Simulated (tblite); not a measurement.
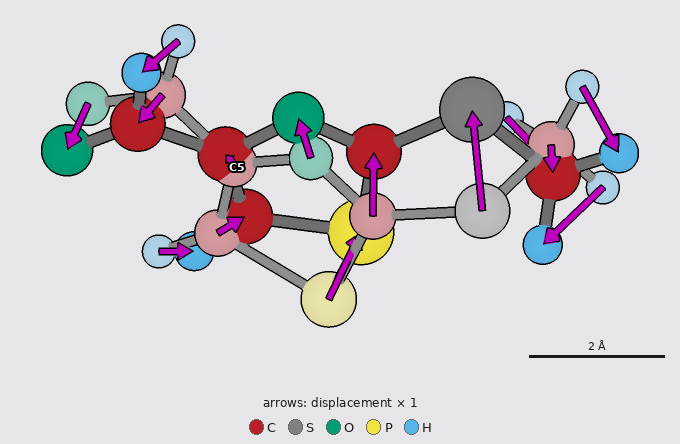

This is a relaxation of C5H5O2PS. The starting structure is drawn faded, the final one solid; purple arrows show the displacements, at their true length. The two geometries are superimposed by the best rigid fit.

The picture is a ball-and-stick view, seen at a tilt.

All numbers below come from tblite, GFN2-xTB geometry optimisation, gas phase. 

> What did the optimiser do to the structure, and how much energy did it gain?

The S atom moves most after the best rigid fit: 1.53 Å. Largest moves by element: S 1.53 Å, H 1.38 Å, P 1.15 Å, C 0.98 Å, O 0.82 Å. Near-neighbour distances that change, for instance: C–P 1.925 → 1.749 Å, C–O 1.269 → 1.354 Å, C–P 1.827 → 1.748 Å, C–S 1.793 → 1.736 Å. Among the angles between lasting bonds that change: C–O–C 122.4° → 111.2°, C–C–H 131.7° → 122.5°, S–C–O 123.6° → 115.2°. Groups turn about C–S by about 90°, C–S by about 55°. After 137 geometry steps the energy has fallen by 130.1 kJ/mol. Cost: 0.84 s on 1 thread of Arm Neoverse V2, on a shared host.
